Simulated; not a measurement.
Geometry relaxation of BrCl

BrCl, computed with RHF-CCSD(T), frozen core/def2-TZVPD.

Figures and captions count atoms from 1; the log counts them from 0 in places.

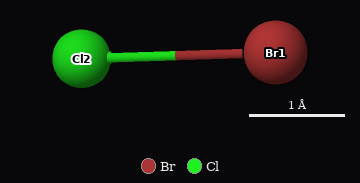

*The starting structure (ball-and-stick view, seen at a tilt; atoms are numbered from 1 in the order of the input).*

Bond lengths as drawn: Br–Cl 2.22 Å.

Input file
```yaml
crystal:
  periodic: [false, false, false]
  atoms:
    - { symbol: Br, position_ang: [0.0, 0.0, 0.0] }
    - { symbol: Cl, position_ang: [2.22, 0.0, 0.0] }
basis:
  gaussian: { orbitals: def2-TZVPD }
hamiltonian:
  xc: hf
output:
  forces: true
correlation:
  method: ccsd_t
relax:
  f_tol: 0.003
  max_steps: 120
```

Machine: 1 thread of Arm Neoverse V1, 24 GiB of memory available, shared host.

Launched with:
```bash
dft run input.yaml --threads 1 --pin off --max-ram 2560MiB --backend cpu --events-out ev --progress --plain --runs-dir out
```

What the program printed
```
The last accepted step is kept in [file] (removed where the run ends without a failure and the disk answers)
Engine: dft, aarch64-unknown-linux-gnu
Functional definition: HF
  exchange = exact_x
  correlation = 0
677 factors; integrals over basis functions are off by at most 3.3e-4 eV
mean field evaluation 1: about -82501.6822 eV, gradient 1.2e1 eV
mean field evaluation 2: about -82501.8032 eV, gradient 1.2e1 eV
mean field evaluation 4: about -82502.2064 eV, gradient 1.1e0 eV
mean field evaluation 8: about -82502.2160 eV, gradient 3.7e-5 eV
mean field evaluation 16: about -82502.0406 eV, gradient 1.1e0 eV
mean field -82502.21595873 eV, -3031.9005144728 hartree, gradient 3.6e-6 eV, S^2 0.000000; 0 other end points of the search recorded, 0 dependent functions left out
14 core orbitals not correlated: weight in the atoms' cores, before any rotation towards them, 1.000 or more for the frozen orbitals, at most 0.000 for the correlated occupied ones
reference -82502.21595873 eV, -3031.9005144728 hartree; 12, 12 occupied and 77, 77 virtual orbitals, 677 factors
second order -12.61564512 eV of doubles, -0.00000000 eV of singles
cycle   1  -12.90875117 eV  change   -2.9e-1 eV  update   6.7e-2
cycle   2  -13.23135468 eV  change   -3.2e-1 eV  update   2.1e-2
cycle   3  -13.26309005 eV  change   -3.2e-2 eV  update   7.9e-3
cycle   4  -13.25733296 eV  change    5.8e-3 eV  update   2.0e-3
cycle   5  -13.25821952 eV  change   -8.9e-4 eV  update   7.0e-4
cycle   6  -13.25820114 eV  change    1.8e-5 eV  update   2.5e-4
cycle   7  -13.25814272 eV  change    5.8e-5 eV  update   8.5e-5
cycle   8  -13.25819177 eV  change   -4.9e-5 eV  update   2.6e-5
cycle   9  -13.25819214 eV  change   -3.7e-7 eV  update   7.8e-6
cycle  10  -13.25818718 eV  change    5.0e-6 eV  update   2.6e-6
perturbative tasks: 0 of 2200
perturbative tasks: 110 of 2200
perturbative tasks: 220 of 2200
perturbative tasks: 330 of 2200
perturbative tasks: 440 of 2200
perturbative tasks: 550 of 2200
perturbative tasks: 660 of 2200
perturbative tasks: 770 of 2200
perturbative tasks: 880 of 2200
perturbative tasks: 990 of 2200
perturbative tasks: 1100 of 2200
perturbative tasks: 1210 of 2200
perturbative tasks: 1320 of 2200
perturbative tasks: 1430 of 2200
perturbative tasks: 1540 of 2200
perturbative tasks: 1650 of 2200
perturbative tasks: 1760 of 2200
perturbative tasks: 1870 of 2200
perturbative tasks: 1980 of 2200
perturbative tasks: 2090 of 2200
perturbative correction -0.53064463 eV, -0.0195008304 hartree
the calculation of the forces begins
relax step   1: F+E_penalty+E_count = -82516.00479054 eV  Δ(F+E_penalty+E_count) = +0.000e0 eV  max|allowed force component| = 9.784e-1 eV/Å  Δτ_max = 0.0000 Å  (69 SCF iters, accepted)
these checks for a lower state are left out or cut short: starts, cluster_reference, orbital_swaps, neighbouring_geometries, increment
677 factors; integrals over basis functions are off by at most 3.3e-4 eV
mean field evaluation 32: about -82502.2867 eV, gradient 1.4e-6 eV
mean field -82502.28665046 eV, -3031.9031123461 hartree, gradient 1.4e-6 eV, S^2 0.000000; 0 other end points of the search recorded, 0 dependent functions left out
14 core orbitals not correlated: weight in the atoms' cores, before any rotation towards them, 1.000 or more for the frozen orbitals, at most 0.000 for the correlated occupied ones
reference -82502.28665046 eV, -3031.9031123461 hartree; 12, 12 occupied and 77, 77 virtual orbitals, 677 factors
second order -12.60323272 eV of doubles, -0.00000000 eV of singles
cycle   1  -12.89040894 eV  change   -2.9e-1 eV  update   6.6e-2
cycle   2  -13.20679871 eV  change   -3.2e-1 eV  update   2.0e-2
cycle   3  -13.23569888 eV  change   -2.9e-2 eV  update   7.4e-3
cycle   4  -13.23032945 eV  change    5.4e-3 eV  update   1.9e-3
cycle   5  -13.23112883 eV  change   -8.0e-4 eV  update   6.1e-4
cycle   6  -13.23105958 eV  change    6.9e-5 eV  update   2.1e-4
cycle   7  -13.23101766 eV  change    4.2e-5 eV  update   7.0e-5
cycle   8  -13.23105895 eV  change   -4.1e-5 eV  update   2.2e-5
cycle   9  -13.23105990 eV  change   -9.5e-7 eV  update   6.3e-6
cycle  10  -13.23105620 eV  change    3.7e-6 eV  update   2.0e-6
perturbative tasks: 0 of 2200
perturbative tasks: 110 of 2200
perturbative tasks: 220 of 2200
perturbative tasks: 330 of 2200
perturbative tasks: 440 of 2200
perturbative tasks: 550 of 2200
perturbative tasks: 660 of 2200
perturbative tasks: 770 of 2200
perturbative tasks: 880 of 2200
perturbative tasks: 990 of 2200
perturbative tasks: 1100 of 2200
perturbative tasks: 1210 of 2200
perturbative tasks: 1320 of 2200
perturbative tasks: 1430 of 2200
perturbative tasks: 1540 of 2200
perturbative tasks: 1650 of 2200
perturbative tasks: 1760 of 2200
perturbative tasks: 1870 of 2200
perturbative tasks: 1980 of 2200
perturbative tasks: 2090 of 2200
perturbative correction -0.52107505 eV, -0.0191491551 hartree
the calculation of the forces begins
relax step   2: F+E_penalty+E_count = -82516.03878171 eV  Δ(F+E_penalty+E_count) = -3.399e-2 eV  max|allowed force component| = 1.474e-1 eV/Å  Δτ_max = 0.0291 Å  (61 SCF iters, accepted)
these checks for a lower state are left out or cut short: starts, cluster_reference, orbital_swaps, neighbouring_geometries, increment
677 factors; integrals over basis functions are off by at most 3.3e-4 eV
mean field -82502.29291375 eV, -3031.9033425175 hartree, gradient 1.4e-6 eV, S^2 0.000000; 0 other end points of the search recorded, 0 dependent functions left out
14 core orbitals not correlated: weight in the atoms' cores, before any rotation towards them, 1.000 or more for the frozen orbitals, at most 0.000 for the correlated occupied ones
reference -82502.29291375 eV, -3031.9033425175 hartree; 12, 12 occupied and 77, 77 virtual orbitals, 677 factors
second order -12.60160537 eV of doubles, -0.00000000 eV of singles
cycle   1  -12.88766073 eV  change   -2.9e-1 eV  update   6.6e-2
cycle   2  -13.20305905 eV  change   -3.2e-1 eV  update   2.0e-2
cycle   3  -13.23152787 eV  change   -2.8e-2 eV  update   7.3e-3
cycle   4  -13.22621623 eV  change    5.3e-3 eV  update   1.8e-3
cycle   5  -13.22700126 eV  change   -7.9e-4 eV  update   5.9e-4
cycle   6  -13.22692581 eV  change    7.5e-5 eV  update   2.1e-4
cycle   7  -13.22688606 eV  change    4.0e-5 eV  update   6.8e-5
cycle   8  -13.22692583 eV  change   -4.0e-5 eV  update   2.1e-5
cycle   9  -13.22692697 eV  change   -1.1e-6 eV  update   6.0e-6
cycle  10  -13.22692337 eV  change    3.6e-6 eV  update   1.9e-6
perturbative tasks: 0 of 2200
perturbative tasks: 110 of 2200
perturbative tasks: 220 of 2200
perturbative tasks: 330 of 2200
perturbative tasks: 440 of 2200
perturbative tasks: 550 of 2200
perturbative tasks: 660 of 2200
perturbative tasks: 770 of 2200
perturbative tasks: 880 of 2200
perturbative tasks: 990 of 2200
perturbative tasks: 1100 of 2200
perturbative tasks: 1210 of 2200
perturbative tasks: 1320 of 2200
perturbative tasks: 1430 of 2200
perturbative tasks: 1540 of 2200
perturbative tasks: 1650 of 2200
perturbative tasks: 1760 of 2200
perturbative tasks: 1870 of 2200
perturbative tasks: 1980 of 2200
perturbative tasks: 2090 of 2200
perturbative correction -0.51958724 eV, -0.0190944788 hartree
the calculation of the forces begins
relax step   3: F+E_penalty+E_count = -82516.03942436 eV  Δ(F+E_penalty+E_count) = -6.426e-4 eV  max|allowed force component| = 1.699e-2 eV/Å  Δτ_max = 0.0049 Å  (59 SCF iters, accepted)
these checks for a lower state are left out or cut short: starts, cluster_reference, orbital_swaps, neighbouring_geometries, increment
677 factors; integrals over basis functions are off by at most 3.3e-4 eV
mean field -82502.29195222 eV, -3031.9033071820 hartree, gradient 1.4e-6 eV, S^2 0.000000; 0 other end points of the search recorded, 0 dependent functions left out
14 core orbitals not correlated: weight in the atoms' cores, before any rotation towards them, 1.000 or more for the frozen orbitals, at most 0.000 for the correlated occupied ones
reference -82502.29195222 eV, -3031.9033071820 hartree; 12, 12 occupied and 77, 77 virtual orbitals, 677 factors
second order -12.60187863 eV of doubles, -0.00000000 eV of singles
cycle   1  -12.88813131 eV  change   -2.9e-1 eV  update   6.6e-2
cycle   2  -13.20370087 eV  change   -3.2e-1 eV  update   2.0e-2
cycle   3  -13.23224416 eV  change   -2.9e-2 eV  update   7.3e-3
cycle   4  -13.22692228 eV  change    5.3e-3 eV  update   1.8e-3
cycle   5  -13.22771021 eV  change   -7.9e-4 eV  update   5.9e-4
cycle   6  -13.22763575 eV  change    7.4e-5 eV  update   2.1e-4
cycle   7  -13.22759553 eV  change    4.0e-5 eV  update   6.8e-5
cycle   8  -13.22763540 eV  change   -4.0e-5 eV  update   2.1e-5
cycle   9  -13.22763669 eV  change   -1.3e-6 eV  update   6.1e-6
cycle  10  -13.22763315 eV  change    3.5e-6 eV  update   1.9e-6
perturbative tasks: 0 of 2200
perturbative tasks: 110 of 2200
perturbative tasks: 220 of 2200
perturbative tasks: 330 of 2200
perturbative tasks: 440 of 2200
perturbative tasks: 550 of 2200
perturbative tasks: 660 of 2200
perturbative tasks: 770 of 2200
perturbative tasks: 880 of 2200
perturbative tasks: 990 of 2200
perturbative tasks: 1100 of 2200
perturbative tasks: 1210 of 2200
perturbative tasks: 1320 of 2200
perturbative tasks: 1430 of 2200
perturbative tasks: 1540 of 2200
perturbative tasks: 1650 of 2200
perturbative tasks: 1760 of 2200
perturbative tasks: 1870 of 2200
perturbative tasks: 1980 of 2200
perturbative tasks: 2090 of 2200
perturbative correction -0.51984349 eV, -0.0191038960 hartree
the calculation of the forces begins
mean field evaluation 64: about -82502.2920 eV, gradient 1.4e-6 eV
relax step   4: F+E_penalty+E_count = -82516.03942886 eV  Δ(F+E_penalty+E_count) = -4.505e-6 eV  max|allowed force component| = 1.213e-2 eV/Å  Δτ_max = 0.0008 Å  (59 SCF iters, accepted)
these checks for a lower state are left out or cut short: starts, cluster_reference, orbital_swaps, neighbouring_geometries, increment
677 factors; integrals over basis functions are off by at most 3.3e-4 eV
mean field -82502.29235974 eV, -3031.9033221582 hartree, gradient 1.4e-6 eV, S^2 0.000000; 0 other end points of the search recorded, 0 dependent functions left out
14 core orbitals not correlated: weight in the atoms' cores, before any rotation towards them, 1.000 or more for the frozen orbitals, at most 0.000 for the correlated occupied ones
reference -82502.29235974 eV, -3031.9033221582 hartree; 12, 12 occupied and 77, 77 virtual orbitals, 677 factors
second order -12.60176420 eV of doubles, -0.00000000 eV of singles
cycle   1  -12.88793445 eV  change   -2.9e-1 eV  update   6.6e-2
cycle   2  -13.20343271 eV  change   -3.2e-1 eV  update   2.0e-2
cycle   3  -13.23194494 eV  change   -2.9e-2 eV  update   7.3e-3
cycle   4  -13.22662765 eV  change    5.3e-3 eV  update   1.8e-3
cycle   5  -13.22741384 eV  change   -7.9e-4 eV  update   5.9e-4
cycle   6  -13.22733934 eV  change    7.4e-5 eV  update   2.1e-4
cycle   7  -13.22729923 eV  change    4.0e-5 eV  update   6.8e-5
cycle   8  -13.22733886 eV  change   -4.0e-5 eV  update   2.1e-5
cycle   9  -13.22734022 eV  change   -1.4e-6 eV  update   6.1e-6
cycle  10  -13.22733664 eV  change    3.6e-6 eV  update   1.9e-6
perturbative tasks: 0 of 2200
perturbative tasks: 110 of 2200
perturbative tasks: 220 of 2200
perturbative tasks: 330 of 2200
perturbative tasks: 440 of 2200
perturbative tasks: 550 of 2200
perturbative tasks: 660 of 2200
perturbative tasks: 770 of 2200
perturbative tasks: 880 of 2200
perturbative tasks: 990 of 2200
perturbative tasks: 1100 of 2200
perturbative tasks: 1210 of 2200
perturbative tasks: 1320 of 2200
perturbative tasks: 1430 of 2200
perturbative tasks: 1540 of 2200
perturbative tasks: 1650 of 2200
perturbative tasks: 1760 of 2200
perturbative tasks: 1870 of 2200
perturbative tasks: 1980 of 2200
perturbative tasks: 2090 of 2200
perturbative correction -0.51973646 eV, -0.0190999628 hartree
the calculation of the forces begins
relax step   5: F+E_penalty+E_count = -82516.03943285 eV  Δ(F+E_penalty+E_count) = -3.987e-6 eV  max|allowed force component| = 1.707e-5 eV/Å  Δτ_max = 0.0004 Å  (59 SCF iters, accepted)
677 factors; integrals over basis functions are off by at most 3.3e-4 eV
mean field evaluation 96: about -82502.2923 eV, gradient 9.7e-2 eV
mean field -82502.29235974 eV, -3031.9033221582 hartree, gradient 1.4e-6 eV, S^2 0.000000; 1 other end points of the search recorded, 0 dependent functions left out
14 core orbitals not correlated: weight in the atoms' cores, before any rotation towards them, 1.000 or more for the frozen orbitals, at most 0.000 for the correlated occupied ones
reference -82502.29235974 eV, -3031.9033221582 hartree; 12, 12 occupied and 77, 77 virtual orbitals, 677 factors
second order -12.60176420 eV of doubles, -0.00000000 eV of singles
cycle   1  -12.88793445 eV  change   -2.9e-1 eV  update   6.6e-2
cycle   2  -13.20343271 eV  change   -3.2e-1 eV  update   2.0e-2
cycle   3  -13.23194494 eV  change   -2.9e-2 eV  update   7.3e-3
cycle   4  -13.22662765 eV  change    5.3e-3 eV  update   1.8e-3
cycle   5  -13.22741385 eV  change   -7.9e-4 eV  update   5.9e-4
cycle   6  -13.22733936 eV  change    7.4e-5 eV  update   2.1e-4
cycle   7  -13.22729922 eV  change    4.0e-5 eV  update   6.8e-5
cycle   8  -13.22733886 eV  change   -4.0e-5 eV  update   2.1e-5
cycle   9  -13.22734019 eV  change   -1.3e-6 eV  update   6.1e-6
cycle  10  -13.22733663 eV  change    3.6e-6 eV  update   1.9e-6
perturbative tasks: 0 of 2200
perturbative tasks: 110 of 2200
perturbative tasks: 220 of 2200
perturbative tasks: 330 of 2200
perturbative tasks: 440 of 2200
perturbative tasks: 550 of 2200
perturbative tasks: 660 of 2200
perturbative tasks: 770 of 2200
perturbative tasks: 880 of 2200
perturbative tasks: 990 of 2200
perturbative tasks: 1100 of 2200
perturbative tasks: 1210 of 2200
perturbative tasks: 1320 of 2200
perturbative tasks: 1430 of 2200
perturbative tasks: 1540 of 2200
perturbative tasks: 1650 of 2200
perturbative tasks: 1760 of 2200
perturbative tasks: 1870 of 2200
perturbative tasks: 1980 of 2200
perturbative tasks: 2090 of 2200
perturbative correction -0.51973646 eV, -0.0190999627 hartree
the calculation of the forces begins
mean field evaluation 128: about -82502.2924 eV, gradient 1.4e-6 eV
```

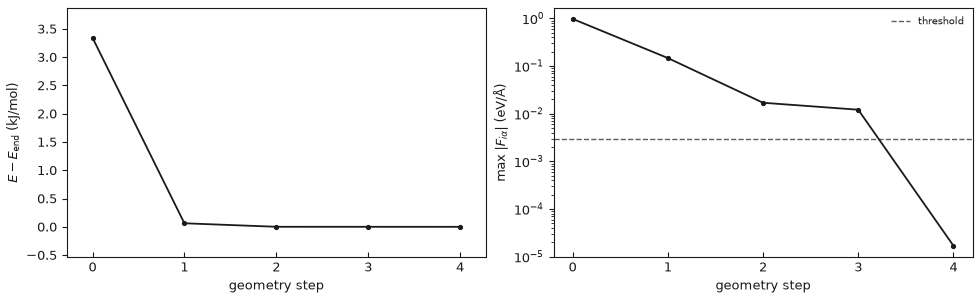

*Progress of the relaxation, step by step (the first geometry is step 0 here and step 1 in the log).*

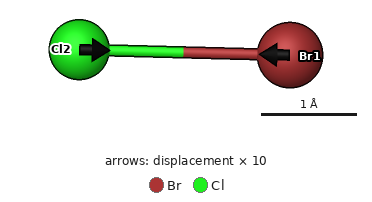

*The starting structure with the displacements as black arrows, magnified 10 times (ball-and-stick view, seen at a tilt). The two geometries are laid on each other by the best rigid fit.*

Over 4 geometry steps the energy falls by 3.34 kJ/mol. The largest force component goes from 0.98 to under 0.0001 eV/Å. The largest moves after the best rigid fit, 0.034 Å, are those of Br1 and Cl2. Largest moves by element: Cl 0.034 Å, Br 0.034 Å. Among the contacts that change: Br1–Cl2 2.220 → 2.153 Å. (Atoms are counted from 1 in the order of the input.)

```
Total energy: -82516.03943284 eV, -3032.4085177764 hartree
Atom 0 at     0.033518    -0.000000     0.000000 Å, force     0.000017    -0.000000     0.000000 eV/Å
Atom 1 at     2.186482     0.000000    -0.000000 Å, force    -0.000017    -0.000000    -0.000000 eV/Å
Dipole moment:    -0.093310     0.000000    -0.000000 e Å
```

Trajectory as extended XYZ (Å, eV, eV/Å), 5 frames, from step=1 to step=5
```
2
Properties=species:S:1:pos:R:3:forces:R:3 step=1 energy=-82516.00479
Br    0.0000    0.0000    0.0000    0.9784   0.0000   0.0000
Cl    2.2200    0.0000    0.0000   -0.9784   0.0000   0.0000
2
Properties=species:S:1:pos:R:3:forces:R:3 step=2 energy=-82516.03878
Br    0.0291    0.0000    0.0000    0.1474   0.0000   0.0000
Cl    2.1909    0.0000    0.0000   -0.1474   0.0000   0.0000
2
Properties=species:S:1:pos:R:3:forces:R:3 step=3 energy=-82516.03942
Br    0.0340    0.0000    0.0000   -0.0170   0.0000   0.0000
Cl    2.1860    0.0000    0.0000    0.0170   0.0000   0.0000
2
Properties=species:S:1:pos:R:3:forces:R:3 step=4 energy=-82516.03943
Br    0.0332    0.0000    0.0000    0.0121   0.0000   0.0000
Cl    2.1868    0.0000    0.0000   -0.0121   0.0000   0.0000
2
Properties=species:S:1:pos:R:3:forces:R:3 step=5 energy=-82516.03943
Br    0.0335    0.0000    0.0000    0.0000   0.0000   0.0000
Cl    2.1865    0.0000    0.0000    0.0000   0.0000   0.0000
```

Results in brief

- outcome: converged
- total energy: −82516.0394 eV
- mean-field energy: −82502.2924 eV
- T1 diagnostic: 0.007
- largest force (length of the vector) at the end: under 0.001 eV/Å
- wall time: 4.1 min
- peak memory: 0.48 GiB
